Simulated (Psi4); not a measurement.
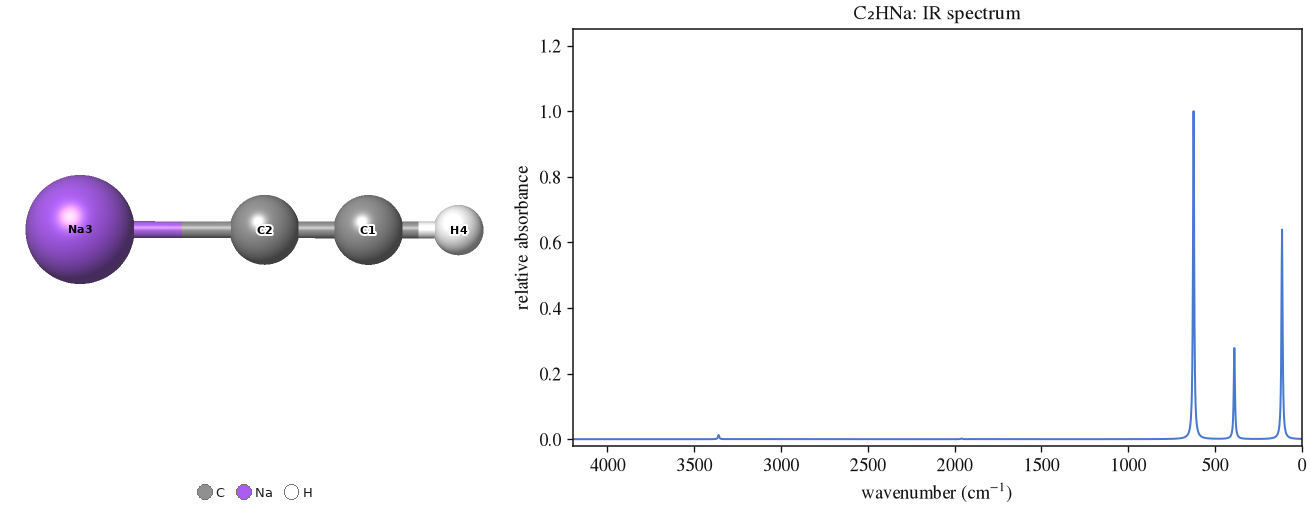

Infrared spectrum of C₂HNa, SMILES C#[C][Na], singlet. Unscaled harmonic wavenumbers and double-harmonic intensities, BLYP/6-31G(d) in Psi4 1.11, at a geometry relaxed at this level, isolated molecule. Modes within 2 cm⁻¹ of each other count as one line, with their intensities summed. Lorentzian lines of 8 cm⁻¹ full width. Close modes add up in the curve.

> Which is the highest mode?

3359.0 cm⁻¹ (2.2 km/mol).

> Which lines are the most intense?

622.5 cm⁻¹ (167.4 km/mol), 112.8 cm⁻¹ (106.9 km/mol) and 387.6 cm⁻¹ (46.4 km/mol).

Caveats: double-zeta basis.

Run time: the Psi4 run behind this (4 atoms in its input) took 46 s (wall time) on one thread of Intel Xeon at 2.6 GHz (Ice Lake). The host was shared with other jobs.
